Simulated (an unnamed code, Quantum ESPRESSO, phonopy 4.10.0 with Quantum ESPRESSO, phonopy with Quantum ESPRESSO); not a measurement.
# LiY (Pm-3m): converging finite-displacement phonons

Which setting is enough for the force constants of LiY (Pm-3m)?

Method: DFT PBEsol, plane waves, GBRV ultrasoft pseudopotentials (first level), in Quantum ESPRESSO 7.5.

The structure was built from a prototype and need not be the compound's stable phase.

### 1. The structure

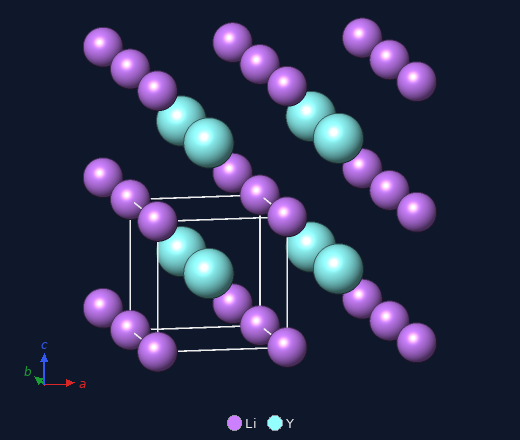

Start, viewed slightly off an axis; lithium purple, yttrium teal. 2×2×2 cells are drawn. Some periodic images of atoms are drawn too.

Structure file:

```
Li Y
1.0
     3.71569    0.00000    0.00000
     0.00000    3.71569    0.00000
     0.00000    0.00000    3.71569
Li Y
1 1
Direct
  0.00000 0.00000 0.00000
  0.50000 0.50000 0.50000
```

### 2. A probe with smearing

A cheap run with smearing and empty bands tells whether the crystal has a gap, which sets the smearing width and the k meshes later on.

This step: DFT PBEsol, scalar-relativistic, plane waves, PAW; PAW set soft_1 (unnamed code).

Contents of input.yaml:

```yaml
crystal:
  lattice:
    - [3.71568699, 0.0, 0.0]
    - [0.0, 3.71568699, 0.0]
    - [0.0, 0.0, 3.71568699]
  atoms:
    - { symbol: Li, position: [0.0, 0.0, 0.0] }
    - { symbol: "Y", position: [0.5, 0.5, 0.5] }
kpoints:
  mp_grid: { grid: [6, 6, 6] }
hamiltonian:
  xc: pbesol
  pseudopotentials: { kind: paw, paw: { folder: soft_1 }, xc_functional: pbe }
scf:
  occupations: { method: gaussian, width: 0.1 }
output:
  forces: true
  stress: true
  eigenvalues: true
```

Command:

```sh
> dft run input.yaml --threads 4 --pin off --max-ram 9216MiB --backend cpu --events-out ev --progress --plain --runs-dir out
```

Numbers of over 12 decimals in the logs are rounded to 6 here.

The program printed:

```text
Engine: dft, aarch64-unknown-linux-gnu
Pseudopotentials: kind: paw
Pseudopotential: Li, paw, valence charge 3, recommended cutoff 420 eV (normal), soft_1/Li.paw
Pseudopotential: Y, paw, valence charge 11, recommended cutoff 420 eV (normal), soft_1/Y.paw
Functional definition: PBEsol
  exchange = pbesol_x
  correlation = pbesol_c
Crystal: 2 atoms, lattice volume = 51.300 Å³
Basis set: ecut = 420 eV, 1021 PW (Γ), exchange–correlation on 50×50×50 points (8 copies of the dense FFT grid, shifted against one another)
Bands: 11, of which v1, the nominal top of the filled ones, is band 7 counted from 1 (6 counted from 0)
Symmetry: 48 space group operations
Space group: Pm-3m (ITA 221), of the structure as read, at distance tolerance 3.7e-5 Å
k-points: 20 of 216
Non-local potential: Li, projectors of the file, l = 0: 3, l = 1: 2, l = 2: 1
Non-local potential: Y, projectors of the file, l = 0: 3, l = 1: 2, l = 2: 2, l = 3: 1
[...]
E_ewald      = -817.268962
  E_core_change = 0.148773  (= ΣΔE_core)
  E_smearing   = -0.007725  (= −TS)
  E_closure    = -0.000000  (closes the sum)
  Σ components = -3997.784901   (vs F -3997.784901, Δ=0.00e0)
--- Forces (eV/Å), atoms counted from 1 ---
  atom   1  Li     0.00000000    -0.00000000     0.00000000
  atom   2  Y      0.00000000    -0.00000000    -0.00000000
  max |Σ_I F_I| component: 3.37e-29 eV/Å
--- Stress (GPa, compression-positive) ---
       -0.870462       0.000000       0.000000
        0.000000      -0.870462       0.000000
        0.000000       0.000000      -0.870462
  P = ⅓ Tr σ = -0.8705 GPa (-8.705 kbar)
--- Band table (eV; the first three rows and the last of 20) ---
  k-point 0: bands = [... 3 lower, -16.5212, -16.5212, 2.0703, 6.2579, 6.2579, 10.0857, 10.0857, 10.0857]
  k-point 1: bands = [... 3 lower, -16.5165, -16.5165, 2.3982, 6.2995, 6.3875, 9.2863, 9.2863, 10.1332]
  k-point 2: bands = [... 3 lower, -16.5069, -16.5069, 3.2105, 6.0266, 6.6788, 8.4287, 8.4287, 10.2313]
  k-point 19: bands = [... 3 lower, -16.6839, -16.6839, 5.4764, 5.4764, 5.4764, 10.7504, 10.7504, 10.7504]
[key lines of the parts left out:]
SCF converged after 6 iterations
Free energy (F): -3997.784901 eV
Fermi energy:    6.323271 eV
```

Run time: 0.45 s. Hardware: 4 threads of Arm Neoverse V1, shared host; peak memory 0.28 GiB.

Worked out from the results:

| Item | Value |
| --- | --- |
| pressure | -0.8705 GPa |
| volume per atom | 25.65 Å³ |
| gap on the k-mesh | 0 eV |

No gap opens on this mesh, so smearing is kept; the start stands at -0.87 GPa.

### 3. Relaxing the cell, Quantum ESPRESSO PBEsol

A level has its own equilibrium cell, which is sought here. Plane waves with GBRV ultrasoft potentials: the basis doesn't move with the atoms and converges with the cutoff.

This step: DFT PBEsol, plane waves, GBRV ultrasoft pseudopotentials (Quantum ESPRESSO 7.5).

Contents of relax.py:

```python
import os
import numpy as np
from ase.io import read, write
from ase.calculators.espresso import Espresso, EspressoProfile
from ase.constraints import FixSymmetry
from ase.optimize import BFGS
from ase.filters import FrechetCellFilter

def calculator(label):
    return Espresso(profile=EspressoProfile(command='mpirun -n 4 pw.x -nk 4', pseudo_dir=os.path.abspath('pseudo')), directory=label,
                    pseudopotentials={'Li': 'Li.upf', 'Y': 'Y.upf'}, kpts=(12, 12, 12),
                    input_data=dict(ecutwfc=61.0, ecutrho=366.0, occupations='smearing', smearing='fd', degauss=0.00735, conv_thr=1e-10,
                                    mixing_beta=0.7, electron_maxstep=200, tprnfor=True, tstress=True, disk_io='none'))

atoms = read('POSCAR')
atoms.set_constraint(FixSymmetry(atoms, symprec=1e-3))
atoms.calc = calculator('relax')
opt = BFGS(FrechetCellFilter(atoms), trajectory='relax.traj')
if not opt.run(fmax=0.002, steps=80):
    raise RuntimeError('relaxation not converged')
print('cell', atoms.cell.cellpar().round(4), 'volume per atom', round(atoms.get_volume() / len(atoms), 4))
```

Contents of POSCAR:

```
Li Y 
 1.0000000000000000
     3.7156869900000000    0.0000000000000000    0.0000000000000000
     0.0000000000000000    3.7156869900000000    0.0000000000000000
     0.0000000000000000    0.0000000000000000    3.7156869900000000
 Li  Y  
   1   1
Direct
  0.0000000000000000  0.0000000000000000  0.0000000000000000
  0.5000000000000000  0.5000000000000000  0.5000000000000000
```

Command:

```sh
> python relax.py
```

The program printed:

```text
[clock times left out]
Step          Energy          fmax
BFGS:    0    -1455.903758        0.133815
BFGS:    1    -1455.904456        0.119976
BFGS:    2    -1455.907143        0.002474
BFGS:    3    -1455.907148        0.000092
cell [ 3.6821  3.6821  3.6821 90.     90.     90.    ] volume per atom 24.9611
```

Step by step:

```csv
step,energy less that of the first step (eV),volume (Å³)
1,0.0000,51.30
2,-0.0007,51.15
3,-0.0034,49.90
4,-0.0034,49.92
```

```csv
"conventional cell, symmetrised",before,after,change
a (Å),3.716,3.682,-0.9 %
b (Å),3.716,3.682,-0.9 %
c (Å),3.716,3.682,-0.9 %
volume (Å³/atom),25.65,24.96,-2.7 %
```

Final coordinates:

```
Li Y
1.0
     3.68212    0.00000    0.00000
     0.00000    3.68212    0.00000
     0.00000    0.00000    3.68212
Li Y
1 1
Direct
  0.00000 0.00000 0.00000
  0.50000 0.50000 0.50000
```

Worked out from the results:

```
volume per atom : 24.96 Å³
```

The cutoff is raised for this step, since the stress converges more slowly than the forces and a low one would shrink the cell.

### 4. Forces on displaced atoms, k mesh 16×16×16

At the zone centre all cells move alike, so single atoms of the unit cell are moved, by 0.02 Å along the few directions that symmetry leaves unlike.

Contents of forces.py:

```python
import os
import numpy as np
from ase.io import read, write
from ase.calculators.espresso import Espresso, EspressoProfile
from glob import glob

def calculator(label):
    return Espresso(profile=EspressoProfile(command='mpirun -n 4 pw.x -nk 4', pseudo_dir=os.path.abspath('pseudo')), directory=label,
                    pseudopotentials={'Li': 'Li.upf', 'Y': 'Y.upf'}, kpts=(16, 16, 16),
                    input_data=dict(ecutwfc=45.0, ecutrho=270.0, occupations='smearing', smearing='fd', degauss=0.00735, conv_thr=1e-10,
                                    mixing_beta=0.7, electron_maxstep=200, tprnfor=True, tstress=False, disk_io='none'))

forces = []
for name in sorted(glob('POSCAR-*')):
    atoms = read(name, format='vasp')
    atoms.calc = calculator(name.replace('POSCAR', 'disp'))
    forces.append(atoms.get_forces())
    print(name, 'energy', round(atoms.get_potential_energy(), 6), 'eV  largest force', round(float(abs(forces[-1]).max()), 5), 'eV/A', flush=True)
np.save('forces.npy', np.array(forces))
```

Contents of POSCAR:

```
Li Y 
 1.0000000000000000
     3.6821204000000001    0.0000000000000000    0.0000000000000000
     0.0000000000000000    3.6821204000000001    0.0000000000000000
     0.0000000000000000    0.0000000000000000    3.6821204000000001
 Li  Y  
   1   1
Direct
  0.0000000000000000  0.0000000000000000  0.0000000000000000
  0.5000000000000000  0.5000000000000000  0.5000000000000000
```

Contents of displace.py:

```python
import phonopy
from phonopy.interface.calculator import read_crystal_structure, write_supercells_with_displacements

cell, info = read_crystal_structure('POSCAR', interface_mode='vasp')
ph = phonopy.Phonopy(cell, supercell_matrix=[1, 1, 1], primitive_matrix='P')
ph.generate_displacements(distance=0.02)
write_supercells_with_displacements('vasp', ph.supercell, ph.supercells_with_displacements)
ph.save('phonopy_disp.yaml')
print(len(ph.supercells_with_displacements), 'displaced supercells of', len(ph.supercell), 'atoms')
```

Command:

```sh
> python displace.py
> python forces.py
```

The program printed:

```text
POSCAR-001 energy -1455.90355 eV  largest force 0.05148 eV/A
POSCAR-002 energy -1455.903551 eV  largest force 0.05147 eV/A
```

The largest force component is 0.051 eV/Å. The forces are taken at 45 Ry, well under the cutoff of the relaxation, so they carry a larger basis error.

### 5. From forces to phonons, k mesh 16×16×16

Forces over shifts give the constants, symmetry fills in the rest, and the drift of the forces is removed so that the acoustic modes vanish at Γ.

Contents of phonons.py:

```python
import numpy as np
import phonopy

ph = phonopy.load('phonopy_disp.yaml', produce_fc=False, is_nac=False)
f = np.load('forces.npy')
ph.forces = f - f.mean(axis=1, keepdims=True)
ph.produce_force_constants()
ph.symmetrize_force_constants()
ph.run_qpoints([[0, 0, 0]])
print('THz', np.round(ph.qpoints.frequencies[0], 3))
ph.set_irreps([0, 0, 0], degeneracy_tolerance=0.05)
ph.show_irreps()
```

Command:

```sh
> python phonons.py
```

The program printed:

```text
THz [-0.     0.     0.     9.884  9.884  9.884]

-------------------------------
  Irreducible representations
-------------------------------
q-point: [0. 0. 0.]
Point group: m-3m
Point group at q-point: m-3m

Original rotation matrices:

     1         2         3         4         5         6
 --------  --------  --------  --------  --------  --------
  1  0  0  -1  0  0   0 -1  0   0  1  0  -1  0  0   1  0  0
  0  1  0   0 -1  0   1  0  0  -1  0  0   0 -1  0   0  1  0
  0  0  1   0  0 -1   0  0  1   0  0 -1   0  0  1   0  0 -1

     7         8         9        10        11        12
 --------  --------  --------  --------  --------  --------
  0  1  0   0 -1  0   1  0  0  -1  0  0   0 -1  0   0  1  0
 -1  0  0   1  0  0   0 -1  0   0  1  0  -1  0  0   1  0  0
  0  0  1   0  0 -1   0  0 -1   0  0  1   0  0 -1   0  0  1

    13        14        15        16        17        18
 --------  --------  --------  --------  --------  --------
 -1  0  0   1  0  0   0  1  0   0 -1  0   0  0  1   0  0 -1
  0  1  0   0 -1  0   1  0  0  -1  0  0   1  0  0  -1  0  0
  0  0 -1   0  0  1   0  0 -1   0  0  1   0  1  0   0 -1  0

    19        20        21        22        23        24
 --------  --------  --------  --------  --------  --------
  0  0  1   0  0 -1   0  0  1   0  0 -1   0  0  1   0  0 -1
  0 -1  0   0  1  0  -1  0  0   1  0  0   0  1  0   0 -1  0
  1  0  0  -1  0  0   0 -1  0   0  1  0  -1  0  0   1  0  0

    25        26        27        28        29        30
 --------  --------  --------  --------  --------  --------
  0  0 -1   0  0  1   0  0 -1   0  0  1   0  0 -1   0  0  1
  1  0  0  -1  0  0   0 -1  0   0  1  0  -1  0  0   1  0  0
  0 -1  0   0  1  0  -1  0  0   1  0  0   0  1  0   0 -1  0

    31        32        33        34        35        36
 --------  --------  --------  --------  --------  --------
  0  0 -1   0  0  1   0  1  0   0 -1  0   1  0  0  -1  0  0
[...]
37        38        39        40        41        42
 --------  --------  --------  --------  --------  --------
[...]
43        44        45        46        47        48
 --------  --------  --------  --------  --------  --------
[...]
Transformation matrix:

 1.000  0.000  0.000
 0.000  1.000  0.000
 0.000  0.000  1.000

Rotation matrices after transformation matrix:

     E         i        C4        S4       C4^2       sgh
 --------  --------  --------  --------  --------  --------
[...]
C4        S4       C4^2       sgh       C2        sgd
 --------  --------  --------  --------  --------  --------
[...]
C4^2       sgh       C2        sgd       C3        S6
 --------  --------  --------  --------  --------  --------
[...]
C2        sgd       C3        S6        C4        S4
 --------  --------  --------  --------  --------  --------
[...]
C3        S6        C2        sgd       C3        S6
 --------  --------  --------  --------  --------  --------
[...]
C4        S4        C3        S6        C4        S4
 --------  --------  --------  --------  --------  --------
[...]
0  1  0   0 -1  0   0  0  1   0  0 -1   0  0  1   0  0 -1
  1  0  0  -1  0  0   1  0  0  -1  0  0   0 -1  0   0  1  0

    C3        S6        C2        sgd       C3        S6
 --------  --------  --------  --------  --------  --------
  0 -1  0   0  1  0  -1  0  0   1  0  0   0 -1  0   0  1  0
  0  0  1   0  0 -1   0  0  1   0  0 -1   0  0 -1   0  0  1
 -1  0  0   1  0  0   0  1  0   0 -1  0   1  0  0  -1  0  0

    C2        sgd       C3        S6        C4        S4
 --------  --------  --------  --------  --------  --------
 -1  0  0   1  0  0   0  1  0   0 -1  0   1  0  0  -1  0  0
  0  0 -1   0  0  1   0  0 -1   0  0  1   0  0 -1   0  0  1
  0 -1  0   0  1  0  -1  0  0   1  0  0   0  1  0   0 -1  0

Character table:

  1 (  -0.000): T1u
    ( 3,   0.0) ( 3, 180.0) ( 1,   0.0) ( 1, 180.0) ( 1, 180.0) ( 1,   0.0)
    ( 1,   0.0) ( 1, 180.0) ( 1, 180.0) ( 1,   0.0) ( 1, 180.0) ( 1,   0.0)
    ( 1, 180.0) ( 1,   0.0) ( 1, 180.0) ( 1,   0.0) ( 0,   0.0) ( 0,   0.0)
    ( 1, 180.0) ( 1,   0.0) ( 0,   0.0) ( 0,   0.0) ( 1,   0.0) ( 1, 180.0)
    ( 0,   0.0) ( 0,   0.0) ( 1, 180.0) ( 1,   0.0) ( 0,   0.0) ( 0,   0.0)
    ( 1,   0.0) ( 1, 180.0) ( 0,   0.0) ( 0,   0.0) ( 1,   0.0) ( 1, 180.0)
    ( 0,   0.0) ( 0,   0.0) ( 1, 180.0) ( 1,   0.0) ( 0,   0.0) ( 0,   0.0)
    ( 1, 180.0) ( 1,   0.0) ( 0,   0.0) ( 0,   0.0) ( 1,   0.0) ( 1, 180.0)

  4 (   9.884): T1u
    ( 3,   0.0) ( 3, 180.0) ( 1,   0.0) ( 1, 180.0) ( 1, 180.0) ( 1,   0.0)
    ( 1,   0.0) ( 1, 180.0) ( 1, 180.0) ( 1,   0.0) ( 1, 180.0) ( 1,   0.0)
    ( 1, 180.0) ( 1,   0.0) ( 1, 180.0) ( 1,   0.0) ( 0,   0.0) ( 0,   0.0)
    ( 1, 180.0) ( 1,   0.0) ( 0,   0.0) ( 0,   0.0) ( 1,   0.0) ( 1, 180.0)
    ( 0,   0.0) ( 0,   0.0) ( 1, 180.0) ( 1,   0.0) ( 0,   0.0) ( 0,   0.0)
    ( 1,   0.0) ( 1, 180.0) ( 0,   0.0) ( 0,   0.0) ( 1,   0.0) ( 1, 180.0)
    ( 0,   0.0) ( 0,   0.0) ( 1, 180.0) ( 1,   0.0) ( 0,   0.0) ( 0,   0.0)
    ( 1, 180.0) ( 1,   0.0) ( 0,   0.0) ( 0,   0.0) ( 1,   0.0) ( 1, 180.0)
```

Worked out from the results:

- highest optical zone-centre mode (no LO-TO term): 329.7 cm⁻¹
- lowest optical zone-centre mode: 329.7 cm⁻¹

No LO-TO term; unit eigenvectors of the mass-weighted matrix. Modes at Γ, with each element's share of the kinetic energy:

```csv
mode,frequency (cm⁻¹),symmetry,Li %,Y %
1,0.0,T1u,7,93
2,0.0,T1u,7,93
3,0.0,T1u,7,93
4,329.7,T1u,93,7
5,329.7,T1u,93,7
6,329.7,T1u,93,7
```

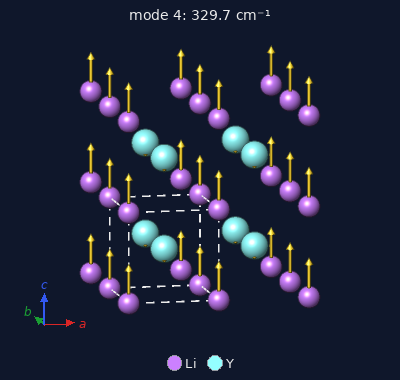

Displacement patterns of mode 4 at Γ; arrows are exaggerated. 2×2×2 cells are drawn. Some periodic images of atoms are drawn too.

The lowest optical mode at Γ lies at 330 cm⁻¹.

### 6. Displaced cells, k mesh 4×4×4

Forces are sums over the zone, so the k mesh is scanned at a fixed cell.

forces.py: that of step 4 with these lines changed.

```diff
@@ -8,3 +8,3 @@
     return Espresso(profile=EspressoProfile(command='mpirun -n 4 pw.x -nk 4', pseudo_dir=os.path.abspath('pseudo')), directory=label,
-                    pseudopotentials={'Li': 'Li.upf', 'Y': 'Y.upf'}, kpts=(16, 16, 16),
+                    pseudopotentials={'Li': 'Li.upf', 'Y': 'Y.upf'}, kpts=(4, 4, 4),
                     input_data=dict(ecutwfc=45.0, ecutrho=270.0, occupations='smearing', smearing='fd', degauss=0.00735, conv_thr=1e-10,
```

POSCAR is that of step 4.

displace.py is that of step 4.

Command:

```sh
> python displace.py
> python forces.py
```

The program printed:

```text
POSCAR-001 energy -1455.891714 eV  largest force 0.04947 eV/A
POSCAR-002 energy -1455.891715 eV  largest force 0.04943 eV/A
```

The largest force component is 0.049 eV/Å.

### 7. From forces to phonons, k mesh 4×4×4

phonons.py is that of step 5.

Command:

```sh
> python phonons.py
```

The program printed:

```text
THz [-0.     0.     0.     9.688  9.688  9.688]

-------------------------------
  Irreducible representations
-------------------------------
q-point: [0. 0. 0.]
Point group: m-3m
Point group at q-point: m-3m

Original rotation matrices:

     1         2         3         4         5         6
 --------  --------  --------  --------  --------  --------
  1  0  0  -1  0  0   0 -1  0   0  1  0  -1  0  0   1  0  0
  0  1  0   0 -1  0   1  0  0  -1  0  0   0 -1  0   0  1  0
  0  0  1   0  0 -1   0  0  1   0  0 -1   0  0  1   0  0 -1

     7         8         9        10        11        12
 --------  --------  --------  --------  --------  --------
[...]
13        14        15        16        17        18
 --------  --------  --------  --------  --------  --------
[...]
37        38        39        40        41        42
[...]
43        44        45        46        47        48
[...]
Transformation matrix:

 1.000  0.000  0.000
 0.000  1.000  0.000
 0.000  0.000  1.000

[...]
C4        S4       C4^2       sgh       C2        sgd
[...]
C4^2       sgh       C2        sgd       C3        S6
[...]
C2        sgd       C3        S6        C4        S4
[...]
C3        S6        C2        sgd       C3        S6
[...]
C4        S4        C3        S6        C4        S4
[...]
C3        S6        C2        sgd       C3        S6
 --------  --------  --------  --------  --------  --------
[...]
C2        sgd       C3        S6        C4        S4
 --------  --------  --------  --------  --------  --------
[...]
0  0 -1   0  0  1   0  0 -1   0  0  1   0  0 -1   0  0  1
  0 -1  0   0  1  0  -1  0  0   1  0  0   0  1  0   0 -1  0

Character table:

  1 (  -0.000): T1u
    ( 3,   0.0) ( 3, 180.0) ( 1,   0.0) ( 1, 180.0) ( 1, 180.0) ( 1,   0.0)
    ( 1,   0.0) ( 1, 180.0) ( 1, 180.0) ( 1,   0.0) ( 1, 180.0) ( 1,   0.0)
    ( 1, 180.0) ( 1,   0.0) ( 1, 180.0) ( 1,   0.0) ( 0,   0.0) ( 0,   0.0)
[...]
4 (   9.688): T1u
[...]
( 0,   0.0) ( 0,   0.0) ( 1, 180.0) ( 1,   0.0) ( 0,   0.0) ( 0,   0.0)
    ( 1, 180.0) ( 1,   0.0) ( 0,   0.0) ( 0,   0.0) ( 1,   0.0) ( 1, 180.0)
```

The highest optical mode goes from 330 cm⁻¹ in the first run to 323 cm⁻¹ in the same cell.

### 8. The two compared: Quantum ESPRESSO PBEsol GBRV ultrasoft 45 (own cell), k 16x16x16 and Quantum ESPRESSO PBEsol GBRV ultrasoft 45, k 4x4x4

Both runs label their modes, so like is set beside like.

Worked out from the results:

```
root-mean-square difference : 6.55 cm⁻¹
largest difference          : 6.55 cm⁻¹
```

Optical modes, paired by symmetry label. Frequencies side by side, by row:

```csv
q (reciprocal lattice),mode,"Quantum ESPRESSO PBEsol GBRV ultrasoft 45 (own cell), k 16x16x16 (cm⁻¹)","Quantum ESPRESSO PBEsol GBRV ultrasoft 45, k 4x4x4 (cm⁻¹)"
0 0 0,4,329.7,323.2
0 0 0,5,329.7,323.2
0 0 0,6,329.7,323.2
```

The largest difference on the solved modes is 6.5 cm⁻¹, 2.0 % of the first level's highest frequency, on a mode that goes from 330 to 323 cm⁻¹.

### 9. Forces on displaced atoms, k mesh 6×6×6

forces.py: that of step 6 with these lines changed.

```diff
@@ -8,3 +8,3 @@
     return Espresso(profile=EspressoProfile(command='mpirun -n 4 pw.x -nk 4', pseudo_dir=os.path.abspath('pseudo')), directory=label,
-                    pseudopotentials={'Li': 'Li.upf', 'Y': 'Y.upf'}, kpts=(4, 4, 4),
+                    pseudopotentials={'Li': 'Li.upf', 'Y': 'Y.upf'}, kpts=(6, 6, 6),
                     input_data=dict(ecutwfc=45.0, ecutrho=270.0, occupations='smearing', smearing='fd', degauss=0.00735, conv_thr=1e-10,
```

POSCAR is that of step 6.

displace.py is that of step 6.

Command:

```sh
> python displace.py
> python forces.py
```

The program printed:

```text
POSCAR-001 energy -1455.896654 eV  largest force 0.05122 eV/A
POSCAR-002 energy -1455.896655 eV  largest force 0.05118 eV/A
```

The largest force component is 0.051 eV/Å.

(Part 1 of 2 ends here.)

[Host names and launcher messages were left out of these logs when they were recorded.]

[Logs are printed without paths, hosts, clocks, repeated set-up lines and the standing remarks that a program may print on its own settings, such as how far it seeks lower states.]

[Hosts, paths, dates, database ids (printed as entryN), source tags and the programs' standing remarks are cut or masked in the printed files.]
